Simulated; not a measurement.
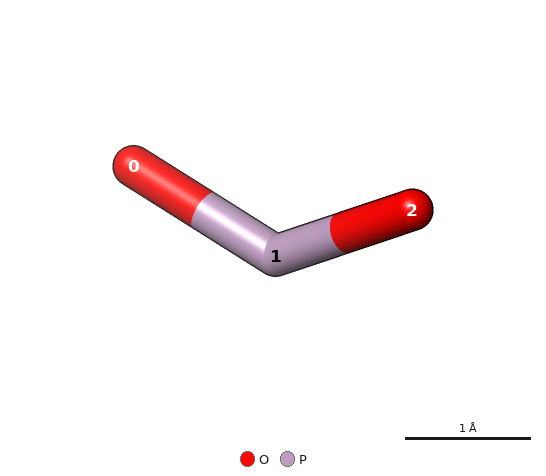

Starting geometry of the run. Atoms are numbered from 0, in the order of the input.

Input file:

```yaml
crystal:
  periodic: [false, false, false]
  atoms:
    - {symbol: O, position_ang: [0.300358, 1.295601, 0.308249]}
    - {symbol: P, position_ang: [-0.328472, 0.062559, -0.172506]}
    - {symbol: O, position_ang: [0.028114, -1.358160, -0.135743]}
basis:
  gaussian: {orbitals: def2-SVP}
magnetization: {spin_polarized: true, initial_magnetization: 1}
hamiltonian: {xc: {name: r2SCAN}}
md: {timestep: 1 fs, n_steps: 50, ensemble: nvt_nose_hoover, temperature: 1000, initial_velocities: maxwell_boltzmann, seed: 509}
```

Command:

```sh
dft run in.yaml --threads 4 --pin off --events-out ev --progress --plain --max-ram 10444MiB
```

Result (its end):

```
mean field -13373.03677476 eV, -491.4500369026 hartree, gradient 5.9e-5 eV, S^2 0.756119; 0 other end points of the search recorded, 0 dependent functions left out
the calculation of the forces begins
reference -13373.03677962 eV, -491.4500370810 hartree; 16, 15 occupied and 30, 31 virtual orbitals, 493 factors
md step    49: t =    49.00 fs  T =   533.9 K  F+E_penalty+E_count = -13373.03677476 eV  E_kin = 0.069007 eV  conserved = -13372.97542570 eV  (35 SCF iters)
these checks for a lower state are left out or cut short: starts, cluster_reference, orbital_swaps, neighbouring_geometries, increment
493 factors; their error is unknown
mean field -13373.03551413 eV, -491.4499905751 hartree, gradient 6.3e-5 eV, S^2 0.756128; 0 other end points of the search recorded, 0 dependent functions left out
the calculation of the forces begins
reference -13373.03551898 eV, -491.4499907533 hartree; 16, 15 occupied and 30, 31 virtual orbitals, 493 factors
493 factors; their error is unknown
mean field -13373.03551413 eV, -491.4499905751 hartree, gradient 6.3e-5 eV, S^2 0.756128; 1 other end points of the search recorded, 0 dependent functions left out
the calculation of the forces begins
reference -13373.03551898 eV, -491.4499907533 hartree; 16, 15 occupied and 30, 31 virtual orbitals, 493 factors
md step    50: t =    50.00 fs  T =   526.1 K  F+E_penalty+E_count = -13373.03551413 eV  E_kin = 0.068010 eV  conserved = -13372.97539747 eV  (35 SCF iters)
Total energy: -13373.03551898 eV, -491.4499907533 hartree
Atom 0 at     0.332103     1.355139     0.332217 Å, force    -1.176882    -2.311767    -0.900207 eV/Å
Atom 1 at    -0.352807     0.060582    -0.186022 Å, force     1.598484     0.592200     0.939244 eV/Å
Atom 2 at     0.043481    -1.413870    -0.133545 Å, force    -0.421602     1.719568    -0.039037 eV/Å
Dipole moment:    -0.261712     0.036602    -0.138918 e Å
```

The calculation finished and met its thresholds.

The calculation behind this (3 atoms in its input) took 54 s (wall time) on 4 threads of AMD EPYC 7R43. The host was shared, so the time is rough. The program was a development build.
